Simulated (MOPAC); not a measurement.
# Run report: CH$_{4}$BrFOSi, property calculation

The run: property calculation of CH$_{4}$BrFOSi, SMILES FC(Br)O[SiH3]. Method and program: PM7, closed shell, dispersion built in, COSMO solvent dmso (MOPAC 23.2.5).

The geometry was optimised with PM7.

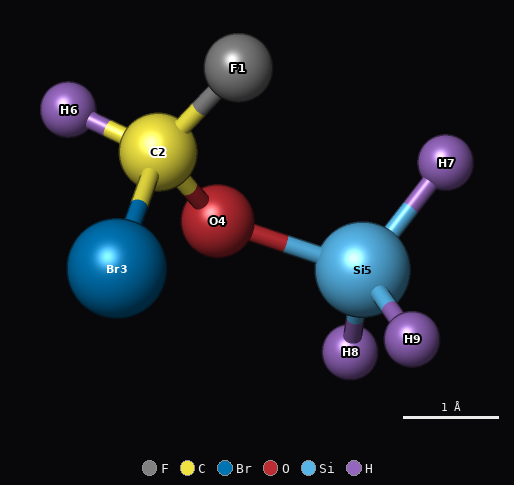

Figure 1. The input geometry (ball-and-stick view, seen at a tilt; atoms are numbered from 1 in the order of the input). Bond lengths as drawn: Br–C 2.02 Å, C–F 1.34 Å, C–H 1.13 Å, C–O 1.33 Å, H–Si 1.46 Å and O–Si 1.63 Å.

**Input (mol.mop)**
```
PM7 MULLIK EPS=46.8 PI 1SCF CHARGE=0 BONDS THREADS=1 AUX(PRECISION=6)
CH4BrFOSi properties

F -1.520371 1 0.858069 1 0.962614 1
C -0.715878 1 -0.157152 1 1.306082 1
Br 0.561836 1 0.686506 1 2.616788 1
O -0.003223 1 -0.552375 1 0.256519 1
Si 0.584020 1 0.136110 1 -1.100579 1
H -1.241265 1 -1.027935 1 1.788134 1
H -0.501189 1 0.528260 1 -1.988709 1
H 1.378758 1 -0.925897 1 -1.700005 1
H 1.409440 1 1.294636 1 -0.791930 1
```

Run as:
```bash
mopac mol.mop
```

**What the program printed**
```
MOPAC v23.2.5
PM7 CALCULATION RESULTS

 *  PM7        - The PM7 Hamiltonian to be used
 *
 *
 *
 *                 CHARGE ON SYSTEM = 0
 *
 *
 *
 *  EPS=46.8   - USE COSMO IMPLICIT SOLVATION MODEL
 *  1SCF       - DO 1 SCF AND THEN STOP
 *  THREADS=1  - MULTI-THREADING NOT USED
 *  AUX        - OUTPUT AUXILIARY INFORMATION
 *  BONDS      - FINAL BOND-ORDER MATRIX TO BE PRINTED
 *  MULLIK     - THE MULLIKEN ANALYSIS TO BE PERFORMED
 *  PI         - BONDS MATRIX, SPLIT INTO SIGMA-PI-DELL COMPONENTS, TO BE PRINTED
PM7 MULLIK EPS=46.8 PI 1SCF CHARGE=0 BONDS THREADS=1 AUX(PRECISION=6)
 CH4BrFOSi properties

   ATOM   CHEMICAL          X               Y               Z
  NUMBER   SYMBOL      (ANGSTROMS)     (ANGSTROMS)     (ANGSTROMS)

     1       F         -1.52037100  *   0.85806900  *   0.96261400  *
     2       C         -0.71587800  *  -0.15715200  *   1.30608200  *
     3      Br          0.56183600  *   0.68650600  *   2.61678800  *
     4       O         -0.00322300  *  -0.55237500  *   0.25651900  *
     5      Si          0.58402000  *   0.13611000  *  -1.10057900  *
     6       H         -1.24126500  *  -1.02793500  *   1.78813400  *
     7       H         -0.50118900  *   0.52826000  *  -1.98870900  *
     8       H          1.37875800  *  -0.92589700  *  -1.70000500  *
     9       H          1.40944000  *   1.29463600  *  -0.79193000  *

          CARTESIAN COORDINATES

    NO.       ATOM           X           Y           Z

     1         F         -1.5204      0.8581      0.9626
     2         C         -0.7159     -0.1572      1.3061
     3        Br          0.5618      0.6865      2.6168
     4         O         -0.0032     -0.5524      0.2565
     5        Si          0.5840      0.1361     -1.1006
     6         H         -1.2413     -1.0279      1.7881
     7         H         -0.5012      0.5283     -1.9887
     8         H          1.3788     -0.9259     -1.7000
     9         H          1.4094      1.2946     -0.7919

           Empirical Formula: C H4 O F Br Si  =     9 atoms

      MOLECULAR POINT GROUP   :   C1

      RHF CALCULATION, NO. OF DOUBLY OCCUPIED LEVELS = 16

 -------------------------------------------------------------------------------
 PM7 MULLIK EPS=46.8 PI 1SCF CHARGE=0 BONDS THREADS=1 AUX(PRECISION=6)
 CH4BrFOSi properties

     1SCF WAS SPECIFIED, SO BFGS WAS NOT USED
     SCF FIELD WAS ACHIEVED

                              PM7 CALCULATION

          FINAL HEAT OF FORMATION =       -125.38059 KCAL/MOL =    -524.59237 KJ/MOL
          VAN DER WAALS AREA      =        137.03 SQUARE ANGSTROMS

          DIELECTRIC ENERGY       =         -0.25399 EV
          COSMO AREA              =        137.03 SQUARE ANGSTROMS
          COSMO VOLUME            =        131.59 CUBIC ANGSTROMS

          IONIZATION POTENTIAL    =         10.878896 EV
          HOMO LUMO ENERGIES (EV) =        -10.879 -0.378
          NO. OF FILLED LEVELS    =         16
          MOLECULAR WEIGHT        =        159.0299         POINT GROUP:  C1

          MOLECULAR DIMENSIONS (Angstroms)

            Atom       Atom       Distance
            H     7   Br     3     4.72924
            H     6    H     9     3.96173
            H     8    F     1     3.43311

          SCF CALCULATIONS        =          2

          WALL-CLOCK TIME         =      0.020 SECONDS
          COMPUTATION TIME        =      0.020 SECONDS

   ATOM   CHEMICAL          X               Y               Z
  NUMBER   SYMBOL      (ANGSTROMS)     (ANGSTROMS)     (ANGSTROMS)

     1       F         -1.52037100  *   0.85806900  *   0.96261400  *
     2       C         -0.71587800  *  -0.15715200  *   1.30608200  *
     3      Br          0.56183600  *   0.68650600  *   2.61678800  *
     4       O         -0.00322300  *  -0.55237500  *   0.25651900  *
     5      Si          0.58402000  *   0.13611000  *  -1.10057900  *
     6       H         -1.24126500  *  -1.02793500  *   1.78813400  *
     7       H         -0.50118900  *   0.52826000  *  -1.98870900  *
     8       H          1.37875800  *  -0.92589700  *  -1.70000500  *
     9       H          1.40944000  *   1.29463600  *  -0.79193000  *

                             CARTESIAN COORDINATES

   1    F       -1.520371000     0.858069000     0.962614000
   2    C       -0.715878000    -0.157152000     1.306082000
   3   Br        0.561836000     0.686506000     2.616788000
   4    O       -0.003223000    -0.552375000     0.256519000
   5   Si        0.584020000     0.136110000    -1.100579000
   6    H       -1.241265000    -1.027935000     1.788134000
   7    H       -0.501189000     0.528260000    -1.988709000
   8    H        1.378758000    -0.925897000    -1.700005000
   9    H        1.409440000     1.294636000    -0.791930000

           Empirical Formula: C H4 O F Br Si  =     9 atoms

      MOLECULAR POINT GROUP   :   C1

                  EIGENVALUES
 -41.63047 -31.62956 -26.14931 -23.84837 -19.53865 -18.56707 -17.72670 -17.33222
 -15.70591 -15.41957 -14.05850 -12.90270 -12.46897 -11.42576 -10.91887 -10.87890
  -0.37814   0.19781   2.12468   2.32767   2.51733   3.28745   4.27442   7.52173
  21.49223  21.71406  22.36529  22.56303  23.54210 260.46100 260.58948 260.65717
 261.56158 261.56641

              NET ATOMIC CHARGES AND DIPOLE CONTRIBUTIONS

  ATOM NO.   TYPE          CHARGE      No. of ELECS.   s-Pop       p-Pop       d-Pop
    1          F          -0.235733        7.2357     1.96774     5.26799
    2          C           0.478082        3.5219     1.17801     2.34391
    3         Br          -0.250329        7.2503     1.96911     5.27815     0.00307
    4          O          -0.645505        6.6455     1.71176     4.93374
    5         Si           0.217641        3.7824     0.92505     2.66635     0.19096
    6          H           0.226672        0.7733     0.77333
    7          H           0.067262        0.9327     0.93274
    8          H           0.076584        0.9234     0.92342
    9          H           0.065326        0.9347     0.93467
 DIPOLE           X         Y         Z       TOTAL
 POINT-CHG.    -0.541    -1.186    -2.752     3.046
 HYBRID        -0.269    -0.105     0.480     0.560
 SUM           -0.810    -1.291    -2.273     2.737

          ATOMIC ORBITAL ELECTRON POPULATIONS

     Atom    s        px        py        pz      x^2-y^2     xz        z^2       yz        xy
    1  F   1.96774   1.73382   1.60781   1.92636
    2  C   1.17801   0.75522   0.84864   0.74005
    3 Br   1.96911   1.71649   1.87729   1.68437   0.00029   0.00102   0.00054   0.00061   0.00061
    4  O   1.71176   1.72015   1.74192   1.47168
    5 Si   0.92505   0.99863   1.01546   0.65226   0.01225   0.05031   0.04292   0.04533   0.04014
    6  H   0.77333
    7  H   0.93274
    8  H   0.92342
    9  H   0.93467

          SIGMA-PI BOND-ORDER MATRIX

                 S-SIGMA    P-SIGMA      P-PI     S-SIGMA    P-SIGMA      P-PI
                  F  1       F  1       F  1       C  2       C  2       C  2
------------------------------------------------------------------------------
 S-SIGMA  F  1   0.041673
 P-SIGMA  F  1   0.000000   0.896616
   P-PI   F  1   0.000000   0.000000   0.083796
 S-SIGMA  C  2   0.003783   0.166979   0.001950   0.923219
 P-SIGMA  C  2   0.035516   0.643613   0.000705   0.000000   2.520074
   P-PI   C  2   0.000023   0.001298   0.061308   0.000000   0.000000   0.242634
 S-SIGMA Br  3   0.000001   0.000728   0.000171   0.003433   0.032446   0.000147
 P-SIGMA Br  3   0.000150   0.028679   0.000416   0.152325   0.631367   0.006086
   P-PI  Br  3   0.000185   0.000998   0.003394   0.001795   0.000338   0.023941
 D-SIGMA Br  3   0.000000   0.000000   0.000000   0.000000   0.000000   0.000000
   D-PI  Br  3   0.000000   0.000000   0.000000   0.000000   0.000000   0.000000
  D-DELL Br  3   0.000000   0.000000   0.000000   0.000000   0.000000   0.000000
 S-SIGMA  O  4   0.000061   0.000604   0.004561   0.013473   0.154336   0.000001
 P-SIGMA  O  4   0.000738   0.034650   0.000172   0.176566   0.486019   0.004835
   P-PI   O  4   0.001144   0.005060   0.007251   0.007306   0.001231   0.141503
 S-SIGMA Si  5   0.000004   0.000415   0.000376   0.002753   0.000291   0.000063
 P-SIGMA Si  5   0.000000   0.001668   0.002416   0.000802   0.010874   0.002074
   P-PI  Si  5   0.000032   0.000435   0.000698   0.000131   0.000741   0.000041
 D-SIGMA Si  5   0.000000   0.000000   0.000000   0.000000   0.000000   0.000000
   D-PI  Si  5   0.000000   0.000000   0.000000   0.000000   0.000000   0.000000
  D-DELL Si  5   0.000000   0.000000   0.000000   0.000000   0.000000   0.000000
 S-SIGMA  H  6   0.000024   0.011002   0.000018   0.390142   0.517264   0.000229
 S-SIGMA  H  7   0.000000   0.000058   0.000114   0.000003   0.000064   0.000405
 S-SIGMA  H  8   0.000006   0.000379   0.000188   0.001589   0.005216   0.000107
 S-SIGMA  H  9   0.000007   0.000052   0.000057   0.000190   0.000054   0.000574

                 S-SIGMA    P-SIGMA      P-PI     D-SIGMA      D-PI      D-DELL
                 Br  3      Br  3      Br  3      Br  3      Br  3      Br  3
------------------------------------------------------------------------------
 S-SIGMA Br  3   0.039416
 P-SIGMA Br  3   0.000000   0.888028
   P-PI  Br  3   0.000000   0.000000   0.044108
 D-SIGMA Br  3   0.000000   0.000000   0.000000   0.000000
   D-PI  Br  3   0.000000   0.000000   0.000000   0.000000   0.000000
  D-DELL Br  3   0.000000   0.000000   0.000000   0.000000   0.000000   0.000000
 S-SIGMA  O  4   0.000006   0.001318   0.001905   0.000000   0.000000   0.000000
 P-SIGMA  O  4   0.001395   0.039555   0.002662   0.000000   0.000000   0.000000
   P-PI   O  4   0.001016   0.007813   0.005698   0.000000   0.000000   0.000000
 S-SIGMA Si  5   0.000024   0.001107   0.000066   0.000000   0.000000   0.000000
 P-SIGMA Si  5   0.000002   0.002409   0.000690   0.000000   0.000000   0.000000
   P-PI  Si  5   0.000001   0.002282   0.000301   0.000000   0.000000   0.000000
 D-SIGMA Si  5   0.000000   0.000000   0.000000   0.000000   0.000000   0.000000
   D-PI  Si  5   0.000000   0.000000   0.000000   0.000000   0.000000   0.000000
  D-DELL Si  5   0.000000   0.000000   0.000000   0.000000   0.000000   0.000000
 S-SIGMA  H  6   0.000005   0.013337   0.001109   0.000000   0.000000   0.000000
 S-SIGMA  H  7   0.000026   0.000624   0.000233   0.000000   0.000000   0.000000
 S-SIGMA  H  8   0.000004   0.000441   0.000009   0.000000   0.000000   0.000000
 S-SIGMA  H  9   0.000011   0.000120   0.000783   0.000000   0.000000   0.000000

                 S-SIGMA    P-SIGMA      P-PI     S-SIGMA    P-SIGMA      P-PI
                  O  4       O  4       O  4      Si  5      Si  5      Si  5
------------------------------------------------------------------------------
 S-SIGMA  O  4   0.361202
 P-SIGMA  O  4   0.000000   1.180211
   P-PI   O  4   0.000000   0.000000   0.255214
 S-SIGMA Si  5   0.038903   0.079890   0.000617   0.961665
 P-SIGMA Si  5   0.141124   0.340810   0.014395   0.000000   2.549934
   P-PI  Si  5   0.000034   0.002064   0.044913   0.000000   0.000000   0.057194
 D-SIGMA Si  5   0.000000   0.000000   0.000000   0.000000   0.000000   0.000000
   D-PI  Si  5   0.000000   0.000000   0.000000   0.000000   0.000000   0.000000
  D-DELL Si  5   0.000000   0.000000   0.000000   0.000000   0.000000   0.000000
 S-SIGMA  H  6   0.000942   0.003349   0.000250   0.001513   0.008146   0.000282
 S-SIGMA  H  7   0.000151   0.003500   0.007605   0.278159   0.675540   0.001916
 S-SIGMA  H  8   0.003719   0.000002   0.003064   0.277784   0.673665   0.001465
 S-SIGMA  H  9   0.000062   0.004005   0.006347   0.279699   0.675319   0.001858

                 D-SIGMA      D-PI      D-DELL    S-SIGMA    S-SIGMA    S-SIGMA
                 Si  5      Si  5      Si  5       H  6       H  7       H  8
------------------------------------------------------------------------------
 D-SIGMA Si  5   0.000000
   D-PI  Si  5   0.000000   0.000000
  D-DELL Si  5   0.000000   0.000000   0.000000
 S-SIGMA  H  6   0.000000   0.000000   0.000000   0.947673
 S-SIGMA  H  7   0.000000   0.000000   0.000000   0.000025   0.971030
 S-SIGMA  H  8   0.000000   0.000000   0.000000   0.000034   0.001494   0.970609
 S-SIGMA  H  9   0.000000   0.000000   0.000000   0.000000   0.001113   0.001442

                 S-SIGMA
                  H  9
------------------
 S-SIGMA  H  9   0.971694

          BONDING CONTRIBUTION OF EACH M.O.

  0.2252  1.2505  0.6365  1.0378  1.6887  0.9662  0.5493  1.8481  0.5453  0.7534
  1.2407  1.8421  1.5933  1.1241  0.1018  0.1056 -2.0641 -1.3223 -1.9315 -1.8706
 -1.9426 -1.7610 -1.8670 -1.8929 -0.0567 -0.0747 -0.1862 -0.2210 -0.3092 -0.0051
 -0.0019 -0.0016 -0.0001 -0.0002

            (VALENCIES)   BOND ORDERS

     1  F     (1.026)     2  C 0.915     4  O 0.054     3 Br 0.035     6  H 0.011

     2  C     (3.706)     4  O 0.985     1  F 0.915     6  H 0.908     3 Br 0.855     5 Si 0.035

     3 Br     (0.980)     2  C 0.855     4  O 0.062     1  F 0.035     6  H 0.015     5 Si 0.010

     4  O     (1.998)     2  C 0.985     5 Si 0.863     3 Br 0.062     1  F 0.054     7  H 0.011     9  H 0.010

     5 Si     (3.865)     9  H 0.981     7  H 0.980     8  H 0.976     4  O 0.863     2  C 0.035     6  H 0.010
                          3 Br 0.010

     6  H     (0.949)     2  C 0.908     3 Br 0.015     1  F 0.011     5 Si 0.010

     7  H     (0.995)     5 Si 0.980     4  O 0.011

     8  H     (0.994)     5 Si 0.976

     9  H     (0.996)     5 Si 0.981     4  O 0.010

           MULLIKEN POPULATION ANALYSIS

        MULLIKEN POPULATIONS AND CHARGES

      NO.  ATOM   POPULATION      CHARGE
        1    F     7.249050     -0.249050
        2    C     3.682934      0.317066
        3   Br     7.138160     -0.138160
        4    O     6.788224     -0.788224
        5   Si     3.532752      0.467248
        6    H     0.716111      0.283889
        7    H     0.967840      0.032160
        8    H     0.953477      0.046523
        9    H     0.971452      0.028548

 *                    *
 * JOB ENDED NORMALLY *
 *                    *

 TOTAL JOB TIME:             0.04 SECONDS

 == MOPAC DONE ==
```

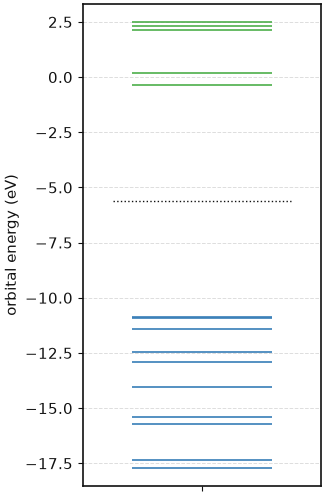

Figure 2. Orbital energies near the frontier; the dotted line parts filled from empty levels, and levels within 0.02 eV of each other stand side by side. Highest filled −10.88 eV, lowest empty −0.38 eV, 10.50 eV apart.

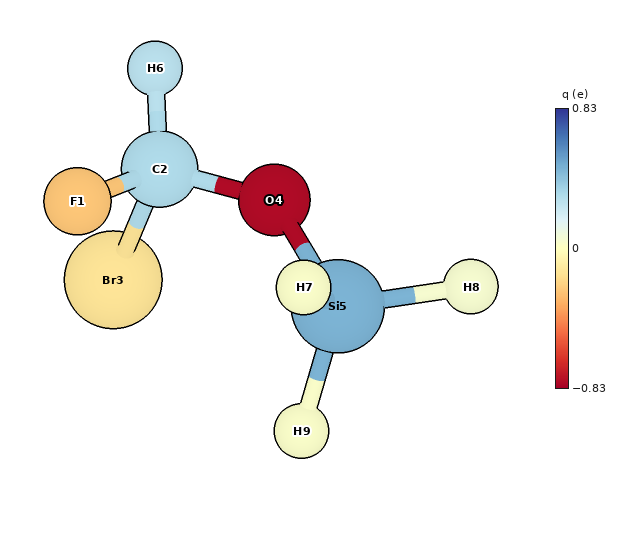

Figure 3. Mulliken charges, as the colour of each atom (ball-and-stick view, seen at a tilt; atoms are numbered from 1 in the order of the input). By element: F −0.25, C +0.32, Br −0.14, O −0.79, Si +0.47 and H +0.03 to +0.28 e.

**Summary**

```csv
quantity,value
outcome,converged
heat of formation,−125.38 kcal/mol
basis functions,34
HOMO,−10.88 eV
LUMO,−0.38 eV
dipole moment,2.74 D
hardware,"1 thread of Arm Neoverse N1, 16 GiB of memory available, shared host"
peak memory,0.11 GiB
```

**Notes**

MOPAC's energies along a path are heats of formation.
